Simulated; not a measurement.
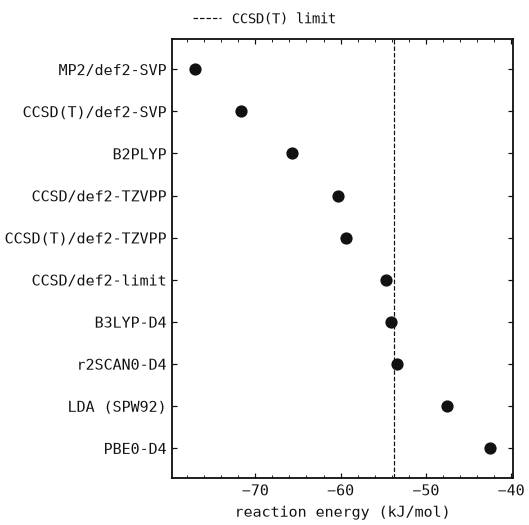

Electronic reaction energy of GaSi₂H₇O (O[SiH]([SiH3])[GaH2]) + H₂O (O) → GaH₃O ([OH][GaH2]) + Si₂H₆O (O[SiH2][SiH3]) (SMILES in brackets) at several levels (functionals in def2-TZVPP unless a basis is named), isolated molecules at PBE0-D4 triple-zeta geometries, minima by their frequencies, no zero-point or thermal terms. The line is frozen-core CCSD(T) at the basis limit (MP2 extrapolated from triple and quadruple zeta, plus CCSD(T) less MP2 in a smaller set). B2PLYP holds a correlation term that converges slowly with the basis, so part of the distance to the limit is basis error. No dispersion term is added to B2PLYP. The distance of MP2/def2-SVP, CCSD(T)/def2-SVP, CCSD/def2-TZVPP and CCSD(T)/def2-TZVPP to the limit includes basis error. The limit lies 5.7 kJ/mol from CCSD(T)/def2-TZVPP, so the line itself is uncertain by a part of that.

What range do the values span, the line included?

From −77.0 kJ/mol (MP2/def2-SVP) to −42.5 kJ/mol (PBE0-D4).

What do zero-point energy and temperature add?

Zero-point change −0.1 kJ/mol; at 298.15 K and 1 bar the CCSD(T) limit plus thermal terms gives an enthalpy of reaction of −59.1 and a free energy of −58.9 kJ/mol (harmonic PBE0-D4 modes, ideal gas).

Note: no scalar relativity up to krypton; outer-core shells are correlated without core-valence functions, which makes the correlated values less sure.
